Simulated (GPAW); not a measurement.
# Near-edge structure at the O K edge of fluorite (ZrO2)₁₋ₓ(TiO2)ₓ at x = 0, part 2 of 2

What does the O K edge look like in fluorite (ZrO2)₁₋ₓ(TiO2)ₓ at x = 0?

GPAW 26.7.0; X-ray absorption from dipole matrix elements to empty bands, plane-wave PAW PBE.

So far. Step 2 (Ground state of the crystal): The mesh shows a gap of 3.36 eV. The excited electron is kept all the same, so that all members of the series, with or without a gap, are treated alike.

### 4. Spectrum with XCH, O atom 2

The holes are 5.1 Å apart. In GPAW the data set carries the hole's charge, so charge=0 means a charged cell and charge=-1 a neutral one. The excited electron is kept in the cell, where it fills the lowest empty states and screens the hole. After the field has converged, empty bands are computed with the density fixed and the dipole matrix elements are summed.

The absorber has 4 Zr at 2.20 Å (tetrahedral).

Contents of xas.py:

```python
import numpy as np
from ase import Atoms
from ase.parallel import parprint, paropen
from gpaw import GPAW, PW, FermiDirac, Mixer, MixerDif, setup_paths
from gpaw.test import gen
setup_paths.insert(0, '.')
gen('O', name='fch1s', xcname='PBE', corehole=(1, 0, 1), write_xml=True)
from gpaw.mpi import world
world.barrier()

atoms = Atoms('ZrO2ZrO2ZrO2ZrO2ZrO2ZrO2ZrO2ZrO2',
    cell=[[10.18, 0, 0],
     [0, 5.09, 0],
     [0, 0, 5.09]],
    scaled_positions=[[0, 0, 0],
     [0.125, 0.25, 0.25],
     [0.375, 0.75, 0.75],
     [0, 0.5, 0.5],
     [0.125, 0.75, 0.75],
     [0.375, 0.25, 0.25],
     [0.25, 0, 0.5],
     [0.375, 0.25, 0.75],
     [0.125, 0.75, 0.25],
     [0.25, 0.5, 0],
     [0.375, 0.75, 0.25],
     [0.125, 0.25, 0.75],
     [0.5, 0, 0],
     [0.625, 0.25, 0.25],
     [0.875, 0.75, 0.75],
     [0.5, 0.5, 0.5],
     [0.625, 0.75, 0.75],
     [0.875, 0.25, 0.25],
     [0.75, 0, 0.5],
     [0.875, 0.25, 0.75],
     [0.625, 0.75, 0.25],
     [0.75, 0.5, 0],
     [0.875, 0.75, 0.25],
     [0.625, 0.25, 0.75]],
    pbc=True)
atoms.calc = calc = GPAW(legacy_gpaw=True, mode=PW(500, force_complex_dtype=True), xc='PBE', setups={1: 'fch1s'},
    kpts={'size': (2, 4, 4), 'gamma': True}, occupations=FermiDirac(0.04),
    charge=-1, mixer=Mixer(0.1, 5, 50), maxiter=150,
    convergence={'density': 0.0001, 'eigenstates': 1e-6}, txt='scf.txt')
energy = atoms.get_potential_energy() + calc.get_reference_energy()
ef = calc.get_fermi_level()
out = dict(energy=energy, fermi=ef, forces=atoms.get_forces().tolist())
parprint(f'all-electron energy {energy:.4f} eV, Fermi level {ef:.4f} eV')
ev = np.array([[calc.get_eigenvalues(k, s) for k in range(len(calc.get_ibz_k_points()))] for s in range(calc.get_number_of_spins())])
out['homo'], out['lumo'], out['counts'] = ev[ev < ef].max(), ev[ev > ef].min(), sorted(set((ev < ef).sum((0, 2)).tolist()))
out['filled'] = (ev[:, 0] < ef).sum(1).tolist()

from ase.units import Ha
from gpaw.xas import dipole_matrix_elements
nb = int(calc.get_number_of_electrons() / 2) + 176
top, nb = nb, nb + 8 + nb // 12
nscf = calc.fixed_density(kpts={'size': (3, 5, 5), 'gamma': True}, nbands=nb,
    convergence={'bands': top, 'eigenstates': 5e-3}, maxiter=60, txt='nscf.txt')
cell = atoms.cell.array
ops = [cell.T @ U.T @ np.linalg.inv(cell.T) for U in nscf.wfs.kd.symmetry.op_scc]
filled = [96]  # bands filled in the ground state, by spin
E = np.arange(-6, 30, 0.1)
fwhm = np.interp(E, [4, 25], [0.9, 3.5])
Y, X, zero, highest = 0, 0, 1e9, 1e9
for spin in range(nscf.get_number_of_spins()):
    wfs = nscf.wfs
    mine = wfs.bd.get_slice()  # this rank's bands
    A = dipole_matrix_elements(wfs.setups[1])
    eps = np.zeros((wfs.kd.nibzkpts, nb))
    d = np.zeros((3, A.shape[1], wfs.kd.nibzkpts, nb), complex)
    for kpt in wfs.kpt_u:
        if kpt.s == spin and 1 in kpt.P_ani:
            eps[kpt.k, mine] = kpt.eps_n * Ha
            d[:, :, kpt.k, mine] = (kpt.weight * wfs.nspins / 2) ** 0.5 * np.inner(A, kpt.P_ani[1])
    world.sum(eps)
    world.sum(d)
    T = np.einsum('amkn,bmkn->abkn', d, d.conj()).real
    T = sum(np.einsum('ai,ijkn,bj->abkn', R, T, R) for R in ops) / len(ops)
    empty = np.ones_like(eps, bool) & (np.arange(nb) >= filled[spin])
    zero, highest = min(zero, eps[empty].min()), min(highest, eps[:, top - 1].min())
    lines = [(eps, T, empty)] if spin == 0 else lines + [(eps, T, empty)]
for eps, T, empty in lines:
    f = np.einsum('aakn->akn', T).reshape(3, -1)
    x = eps.ravel() - zero
    w = np.interp(x, E, fwhm) / 2.35482
    g = np.exp(-0.5 * ((E[:, None] - x) / w) ** 2) / (w * (2 * np.pi) ** 0.5)
    Y = Y + (f * empty.ravel()) @ g.T
    X = X + (f * ~empty.ravel()) @ g.T
out.update(E=E.round(2).tolist(), xas=Y.tolist(), xes=X.tolist(), zero=zero, valid=highest - zero, nk=len(eps), nb=nb)
for i in range(0, len(E), 10):
    parprint(f'{E[i]:7.2f}', *(f'{v:10.3e}' for v in Y[:, i]))
import json
with paropen('out.json', 'w') as f:
    json.dump(out, f)
```

Launch:

```
OMP_NUM_THREADS=1 mpirun -n 4 gpaw python xas.py
```

Numbers of over 12 decimals in the logs are rounded to 6 here.

Log:

```text
Input parameters:
  charge: -1
  convergence: {density: 0.0001,
                eigenstates: 1e-06}
  kpts: {gamma: True,
         size: (2, 4, 4)}
  maxiter: 150
  mixer: {backend: pulay,
          beta: 0.1,
          method: separate,
          nmaxold: 5,
          weight: 50}
  mode: {ecut: 500.0,
         force_complex_dtype: True,
         name: pw}
  occupations: {fixmagmom: False,
                name: fermi-dirac,
                width: 0.04}
  setups: {1: fch1s}
  xc: PBE

Initialize ...

[... PAW data sets ...]

Reference energy: -815247.407768  # eV

Spin-paired calculation

[... convergence settings ...]
Symmetries present (total): 2
  [... symmetry matrices ...]

32 k-points: 2 x 4 x 4 Monkhorst-Pack grid + [1/4,1/8,1/8]
14 k-points in the irreducible part of the Brillouin zone
       k-points in crystal coordinates                weights
   0:     0.00000000    0.00000000    0.00000000          1/32
   1:     0.00000000    0.25000000   -0.25000000          2/32
   2:     0.00000000    0.25000000    0.00000000          4/32
   3:     0.00000000    0.25000000    0.25000000          2/32
   4:     0.00000000    0.50000000    0.00000000          2/32
   5:     0.00000000    0.50000000    0.25000000          4/32
   6:     0.00000000    0.50000000    0.50000000          1/32
   7:     0.50000000    0.00000000    0.00000000          1/32
   8:     0.50000000    0.25000000   -0.25000000          2/32
   9:     0.50000000    0.25000000    0.00000000          4/32
          ...
  13:     0.50000000    0.50000000    0.50000000          1/32

Wave functions: Plane wave expansion
  Cutoff energy: 500.000 eV
  Number of coefficients (min, max): 6658, 6769
  Pulay-stress correction: 0.000000 eV/Ang^3 (de/decut=0.000000)
  Using FFTW library
  Wavefunction extrapolation:
    Improved wavefunction reuse through dual PAW basis

Occupation numbers: Fermi-Dirac:
  width: 0.0400  # eV

Eigensolver
   Davidson(niter=2)

Densities:
  Coarse grid: 54*27*27 grid
  Fine grid: 108*54*54 grid
  Total Charge: 0.000000

Density mixing:
  Method: separate
  Backend: pulay
  Linear mixing parameter: 0.1
  old densities: 5
  Width of damping distribution: 1.1
  Damping of long wavelength oscillations: 50

[... Hamiltonian set-up ...]
Number of atoms: 24
Number of atomic orbitals: 168
Number of bands in calculation: 120
Number of valence electrons: 193
Bands to converge: occupied

... initialized

Initializing position-dependent things.

Density initialized from atomic densities
Creating initial wave functions:
  120 bands from LCAO basis set

Positions:
   0 Zr     0.000000    0.000000    0.000000    ( 0.0000,  0.0000,  0.0000)
   1 O      1.272500    1.272500    1.272500    ( 0.0000,  0.0000,  0.0000)
   2 O      3.817500    3.817500    3.817500    ( 0.0000,  0.0000,  0.0000)
   3 Zr     0.000000    2.545000    2.545000    ( 0.0000,  0.0000,  0.0000)
   4 O      1.272500    3.817500    3.817500    ( 0.0000,  0.0000,  0.0000)
   5 O      3.817500    1.272500    1.272500    ( 0.0000,  0.0000,  0.0000)
   6 Zr     2.545000    0.000000    2.545000    ( 0.0000,  0.0000,  0.0000)
[...]
21 Zr     7.635000    2.545000    0.000000    ( 0.0000,  0.0000,  0.0000)
  22 O      8.907500    3.817500    1.272500    ( 0.0000,  0.0000,  0.0000)
  23 O      6.362500    1.272500    3.817500    ( 0.0000,  0.0000,  0.0000)

Unit cell:
           periodic     x           y           z      points  spacing
  1. axis:    yes   10.180000    0.000000    0.000000    54     0.1885
  2. axis:    yes    0.000000    5.090000    0.000000    27     0.1885
  3. axis:    yes    0.000000    0.000000    5.090000    27     0.1885

  Lengths:  10.180000   5.090000   5.090000
  Angles:   90.000000  90.000000  90.000000

Effective grid spacing dv^(1/3) = 0.1885

iter:   1  -266.331013
iter:   2  -249.596659   -0.44  -0.92
iter:   3  -232.192889   +0.27  -1.02
iter:   4  -232.277427   -0.94  -1.36
iter:   5  -233.349587   -1.27  -1.39
iter:   6  -232.367370   -0.88  -1.44
iter:   7  -232.133171   -2.08  -2.05
iter:   8  -232.092857   -1.77  -2.13
iter:   9  -232.046285c  -2.73  -2.34
iter:  10  -232.119778c  -2.07  -2.62
iter:  11  -232.041729c  -2.56  -2.33
iter:  12  -232.044275c  -3.00  -2.93
iter:  13  -232.042690c  -3.85  -3.03
iter:  14  -232.042989c  -4.28  -3.30
iter:  15  -232.043469c  -4.24  -3.41
iter:  16  -232.043768c  -4.42  -3.59
iter:  17  -232.043931c  -4.64  -3.67
iter:  18  -232.044020c  -4.89  -3.82
iter:  19  -232.044036c  -5.44  -4.09c
iter:  20  -232.044042c  -5.99  -4.26c
iter:  21  -232.044045c  -6.22c -4.37c

Converged after 21 iterations.

Dipole moment: (-0.829578, -0.365188, -0.365188) |e|*Ang

Energy contributions relative to reference atoms: (reference = -815247.407768)

Kinetic:       +186.020673
Potential:     -211.245110
External:        +0.000000
XC:            -208.432072
Entropy (-ST):   -0.051676
Local:           +1.638302
SIC:             +0.000000
--------------------------
Free energy:   -232.069883
Extrapolated:  -232.044045

Showing only first 2 kpts
 Kpt  Band  Eigenvalues  Occupancy
  0    94      8.22557    2.00000
  0    95      8.22564    2.00000
  0    96     11.53389    1.99873
  0    97     11.55260    1.99797

  1    94      7.62195    2.00000
  1    95      7.84229    2.00000
  1    96     11.87911    0.43888
[...]
Fermi level: 11.82835

No gap
No difference between direct/indirect transitions

Forces in eV/Ang:
  0 Zr   -1.96899   -1.69052   -1.69052
  1 O     0.01141    0.01709    0.01709
  2 O    -0.47187   -0.00708   -0.00708
  3 Zr   -1.96962    1.69092    1.69092
  4 O     0.00725   -0.00737   -0.00737
  5 O    -0.91649    0.00733    0.00733
  6 Zr    1.96897   -1.69098    1.69079
[...]
21 Zr   -0.25882    0.06701   -0.06685
 22 O     0.16020   -0.00744    0.00726
 23 O     0.00765    0.00729   -0.00730
Scalar-relativistic atomic PBE calculation for O (Oxygen, Z=8)
Core hole in 1s state (1s occupation: 1.0)
300 radial gridpoints.
|------------------------------------------------|
|------------------------------------------------|
[... the atom generator's iteration count ...]

Energy contributions:
-------------------------
Kinetic:      +54.482386
XC:            -6.221029
Potential:   -102.872811
-------------------------
Total:        -54.611454

state      eigenvalue         ekin         rmax
-----------------------------------------------
1s^1.0 :   -21.894578    30.998381        0.126
2s^2.0 :    -1.608483     4.112072        0.796
2p^4.0 :    -1.062351     3.814965        0.685
-----------------------------------------------
(units: Bohr and Hartree)

Generating PAW setup
Kinetic energy of the core from tauc = 31.023928
Cutoffs:
rc(s)=1.300
rc(p)=1.130
rc(d)=1.170
rc(vbar)=1.300
rc(comp)=1.260
rc(nct)=1.300

Kinetic energy of the core states: 30.998381
Charge: 1.0
Core electrons: 1.0
Valence electrons: 6.0
Pseudo-core charge: 0.000187
Shape function alpha=6.299
Pseudo-electron charge 5.288669
state    eigenvalue         norm
--------------------------------
2s(2) :    -1.608483     1.066038
*s    :    -0.608483
2p(4) :    -1.062351     0.789101
*p    :    -0.062351
*d    :     0.000000
--------------------------------

Diagonalizing with gridspacing h=0.050

state   all-electron     PAW
-------------------------------
2s:      -1.608483    -1.609927
2p:      -1.062351    -1.068630
*d:                   -0.061610
*f:                   -0.013338
-------------------------------
all-electron energy -815479.4518 eV, Fermi level 11.8284 eV
[...]
27.00  2.842e-05  3.027e-05  3.027e-05
  28.00  2.959e-05  3.080e-05  3.080e-05
  29.00  3.271e-05  3.289e-05  3.289e-05
```

Wall time 4.3 min (4 MPI ranks of AMD EPYC 9B14 (Zen 4), shared host); peak memory 0.8 GiB.

The O K spectrum, O atom 2, excited-electron core hole (neutral cell) (energy from the bottom of the conduction band, which holds the excited electron; intensity scaled to a mean of 1 over the first 20 eV):

| E (eV) | intensity |
| --- | --- |
| -2.0 | 0.00 |
| -0.5 | 0.07 |
| 1.0 | 1.06 |
| 2.5 | 0.71 |
| 4.0 | 3.00 |
| 5.5 | 0.74 |
| 7.0 | 0.60 |
| 8.5 | 0.30 |
| 10.0 | 0.98 |
| 11.5 | 1.43 |
| 13.0 | 1.28 |
| 14.5 | 0.94 |
| 16.0 | 0.89 |
| 17.5 | 0.67 |
| 19.0 | 0.61 |
| 20.5 | 0.93 |
| 22.0 | 1.18 |
| 23.5 | 0.93 |
| 25.0 | 0.58 |
| 26.5 | 0.48 |
| 28.0 | 0.49 |
| 29.5 | 0.58 |

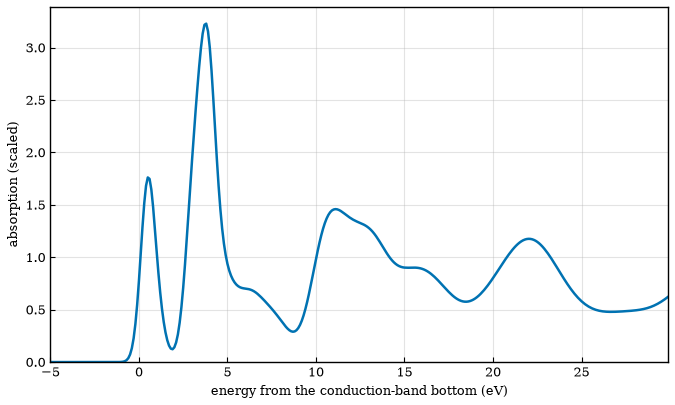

The O K edge, O atom 2, excited-electron core hole (neutral cell): main maxima at 0.5, 3.8 and 11.1 eV.

Main maxima below 24 eV (height): 0.5 eV (1.76), 3.8 eV (3.23), 11.1 eV (1.46) and 22.0 eV (1.18). A K edge sees empty p states; the first features are O p mixed into the empty d states of the Zr neighbours, and the broad ones above probably into the cations' higher empty bands.

The total-energy difference is 539.83 eV. One term is added: -8.91 eV, since the hole is spin-paired here and a spin-polarised one costs that much less in the free atom (computed apart). The photon energy is then 530.92 eV. The functional leaves an error of a few eV in such absolute values.

### 5. Results

```
absorber and edge                               : O K, atom 2 of the ground-state input (counted from 1)
surroundings                                    : 4 Zr at 2.20 Å (tetrahedral)
highest intensity below 16 eV                   : 3.8 eV above the zero, height 3.23
photon energy of the zero, with the added terms : 530.9 eV (raw 539.8 eV; uncertain by a few eV)
```

The O K edge of atom 2, with 4 Zr at 2.20 Å (tetrahedral), has its highest intensity of the first 16 eV at 3.8 eV above the zero, near 535 eV in photon energy (uncertain by a few eV), 3.2 times the mean level of the first 20 eV (Gaussian full width 0.9 eV up to 4 eV, rising linearly to 3.5 eV at 25 eV). The holes are only 5.1 Å apart, so the shape is probably not converged with cell size; no larger cell was run here. The mesh is coarse (0.25 Å⁻¹ between points), so small maxima may be mesh ripples. Lifetime broadening is put in by hand, and intensities beyond about 20 eV depend on it and on the partial waves.

[Banner, clock and machine lines of the logs are left out without a mark of their own.]

[Logs are printed without paths, hosts, clocks, repeated set-up lines and the standing remarks that a program may print on its own settings, such as how far it seeks lower states.]

[Hosts, paths, dates, database ids (printed as entryN), source tags and the programs' standing remarks are cut or masked in the printed files.]

[Lists of maxima count a maximum above −3 eV only where it reaches 4 % of the highest in the window and stands out from its surroundings by 2 % of it (1.5 % where it reaches 55 %); shoulders and weaker maxima are passed over, and of the rest the first, up to two pre-edge ones and the few strongest are named.]
